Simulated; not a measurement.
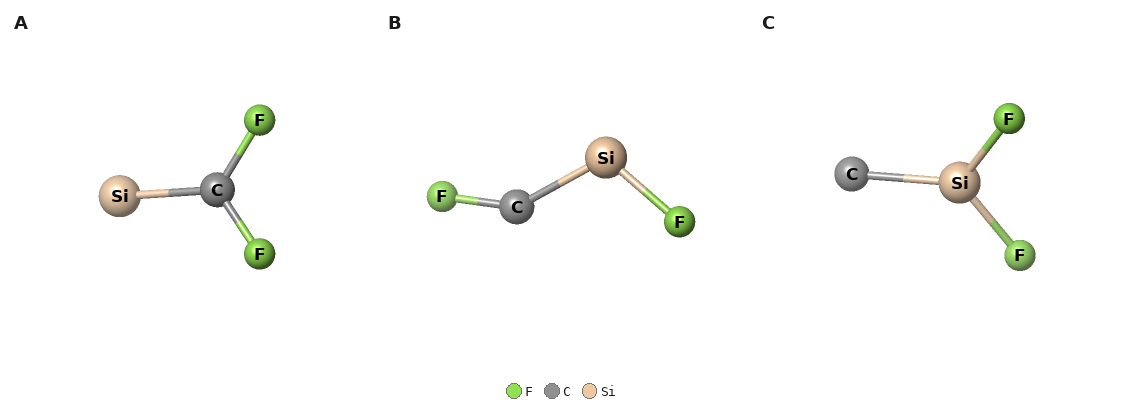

3 stationary structures of one formula. Geometries: PBE0-D4/def2-TZVP. Electronic energies: RHF-CCSD(T) (frozen core)/def2-TZVPP, without zero-point energy. No frequency run is at hand to confirm each as a minimum.

Question: Which is lowest in energy, and by how much?

Answer: C is lowest (C2v); B lies 14.3 kJ/mol above it (Cs), A lies 36.0 kJ/mol above it (C2v).

Time and hardware: 3 timed runs behind this (CCSD(T)/def2-TZVPP; inputs of 4 atoms) needed 8 to 20 s of wall time each, on 2 threads of Arm Neoverse V1. The hosts were shared with other jobs. The program was a development build.
